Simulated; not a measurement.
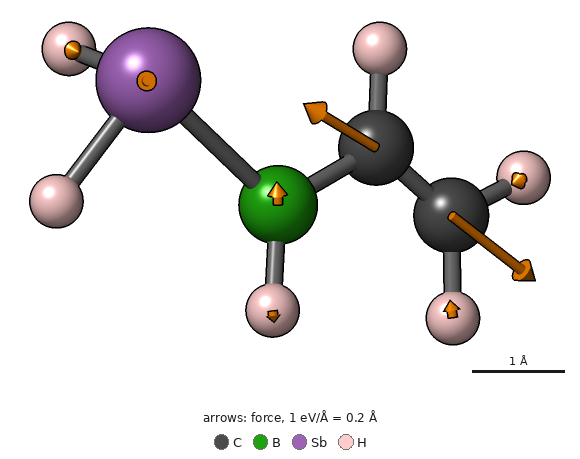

Starting geometry of C2H6BSb with the computed forces as orange arrows. A ball-and-stick model, seen at a tilt.

The run was meant to prepare an end point of a later path (torsion) calculation, from a guessed geometry; whether the relaxed structure still is that end point isn't judged here.

The calculation used RKS PBE0/def2-SVP.

The input:
```yaml
crystal:
  periodic: [false, false, false]
  atoms:
    - { symbol: C, position_ang: [-1.2793, 1.5368, 0.2089] }
    - { symbol: C, position_ang: [-0.4922, 0.6196, 0.5915] }
    - { symbol: B, position_ang: [0.4519, -0.0777, -0.4287] }
    - { symbol: Sb, position_ang: [1.9385, -1.6724, 0.3002] }
    - { symbol: H, position_ang: [-1.3632, 1.9027, -0.8558] }
    - { symbol: H, position_ang: [-1.9911, 2.066, 0.9157] }
    - { symbol: H, position_ang: [-0.4483, 0.3188, 1.6375] }
    - { symbol: H, position_ang: [0.5324, 0.2441, -1.563] }
    - { symbol: H, position_ang: [2.2058, -2.1768, -1.3046] }
    - { symbol: H, position_ang: [0.5286, -2.8123, 0.5011] }
basis:
  gaussian: { orbitals: def2-SVP }
hamiltonian:
  xc: pbe0
relax:
  f_tol: 0.015
  max_steps: 40
```

Run as
```bash
dft run input.yaml --threads 2 --pin off --max-ram 3072MiB --backend cpu --events-out ev --progress --plain --runs-dir out
```

### Is this structure relaxed? If not, where do the atoms go?

It isn't relaxed: the largest force vector, on C1, is 6.95 eV/Å. The final displacements have little in common with the starting forces (cosine between the two patterns 0.11). Over 12 geometry steps the energy falls by 9.86 kcal/mol. The largest force component goes from 5 to 0.0048 eV/Å. The atom that moves furthest after the best rigid fit is H10 (0.52 Å). Largest moves by element: H 0.52 Å, Sb 0.21 Å, B 0.14 Å, C 0.09 Å. Some distances before and after: Sb4–H10 1.824 → 1.713 Å, C1–C2 1.268 → 1.348 Å, B3–Sb4 2.299 → 2.231 Å, C1–H5 1.129 → 1.096 Å. Bond angles that change, for instance: B3–Sb4–H10 88.2° → 95.7°, C2–B3–H8 123.3° → 118.9°, B3–Sb4–H9 90.5° → 94.8°. Among other motions, groups turn about B3–Sb4 by about 30°. Cost: 41 s on 2 threads of Intel(R) Xeon(R) Platinum 8488C (Sapphire Rapids), with other jobs on the host, peak memory 0.23 GiB.
